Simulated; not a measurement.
# BiSb: a phonon dispersion with imaginary modes

BiSb (space group Fm3̄m, No. 225), a = 6.396 Å. The plot shows phonons computed with PBE by density-functional perturbation theory on 4 × 4 × 4 wavevectors (a plane-wave cutoff of 420 eV and 12 × 12 × 12 k-points), at the computed lattice constants.

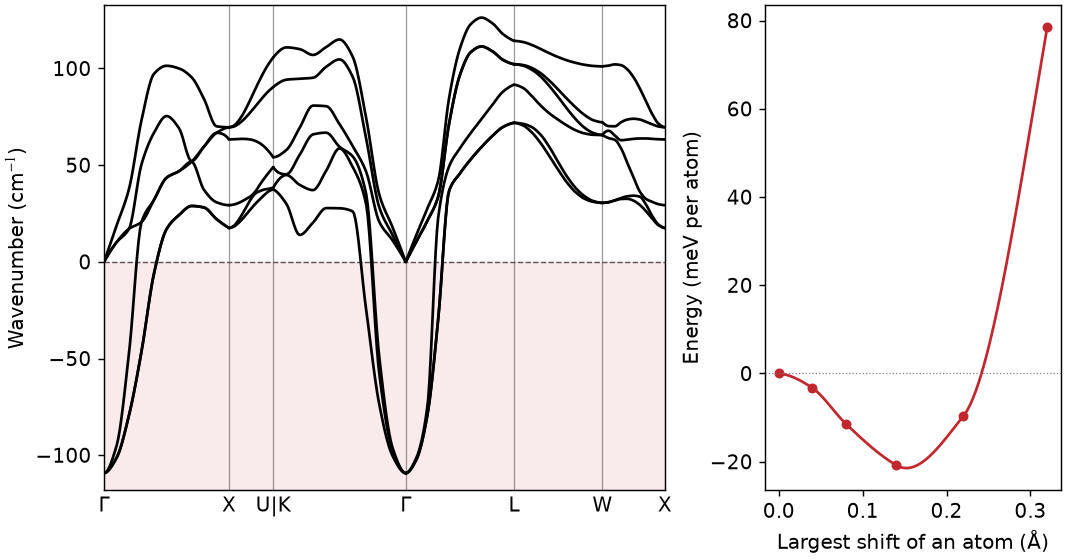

Imaginary frequencies are drawn below zero, as usual. Three branches dip below zero; the softest mode has 109i cm⁻¹, at Γ. A static lattice of this kind isn't a minimum of the energy with PBE: displacing the atoms along the softest mode lowers it. The right-hand panel shows the energy as the atoms are moved along this pattern in the fixed cell: it falls to −20.8 meV per atom at a shift of about 0.14 Å and then rises again, one side of a double well. Vibrations at finite temperature, which this calculation leaves out, can still hold such a structure together.

The structure was drawn up for calculations; no measured crystal of this kind stands behind it.

Measured cost: 7.4 min on 4 threads of Arm Neoverse V2, shared host (DFPT phonons, PBE, BiSb, 2 atoms, k-mesh 12×12×12, cutoff 420 eV, q-mesh 4×4×4).
